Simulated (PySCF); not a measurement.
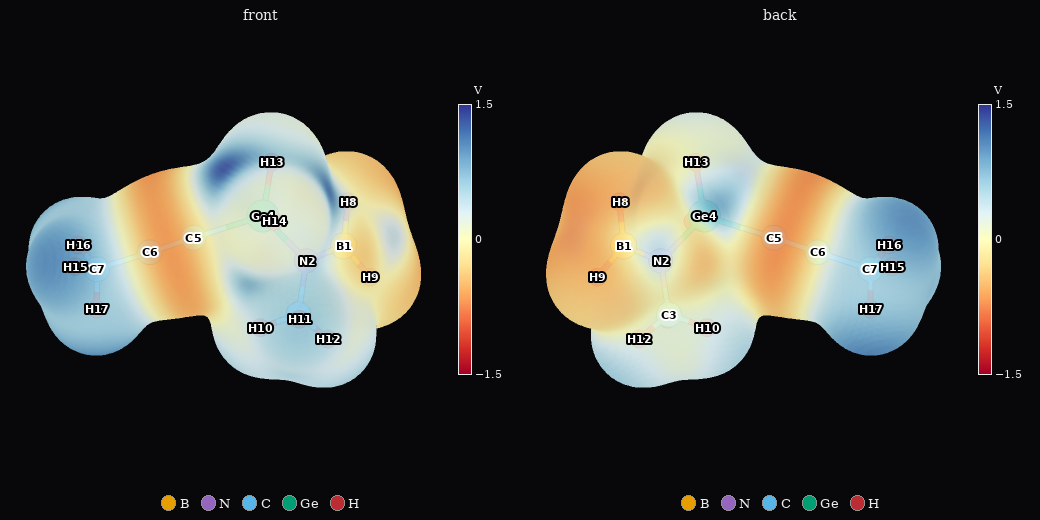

Figure 1: C4H10BGeN (SMILES B[N](C)[GeH2][C]#CC). The molecular electrostatic potential painted on the density surface at 0.002 e/bohr³, seen from the front and from behind; the colour scale runs from red (negative) to blue (positive).

Geometry: GFN2-xTB.

These are results of CAM-B3LYP/def2-SVPD, SCF density, gas phase in PySCF, not measurements.

Input

```
{"job": {"kind": "uv", "xc": "CAM-B3LYP", "basis": "def2-SVPD", "nstates": 8, "ntriplets": 3}, "charge": 0, "multiplicity": 1}
B     -2.873188     0.242197     0.765361
N     -1.605311     0.658739     0.389582
C     -1.338008     1.259597    -0.905693
Ge    -0.086925     0.522447     1.441082
C      1.245505    -0.414603     0.465793
C      2.081189    -1.005418    -0.173660
C      3.092695    -1.711322    -0.927625
H     -3.011786    -0.245460     1.823084
H     -3.778769     0.387584     0.032276
H     -0.708710     0.599327    -1.511342
H     -0.805164     2.209109    -0.784913
H     -2.268274     1.444824    -1.439229
H     -0.434095    -0.181267     2.714710
H      0.423427     1.924840     1.683529
H      4.062202    -1.234856    -0.785197
H      3.153479    -2.745621    -0.590549
H      2.844735    -1.698087    -1.988587
```

Command:

```sh
OMP_NUM_THREADS=1 python probes_run.py task.json out
```

### Where is the surface potential most negative and most positive?

The most negative region (about −0.7 V) lies over C5 and C6, the most positive (about +1.2 V) over Ge4.

### How polar is the molecule by this calculation?

Its dipole moment is 2.75 D.

The TDDFT CAM-B3LYP/def2-SVPD run behind this (17 atoms in its input) needed 2.6 min on one thread of AMD EPYC, with a peak memory of 1.1 GiB. The host was shared with other jobs, which can slow a run.
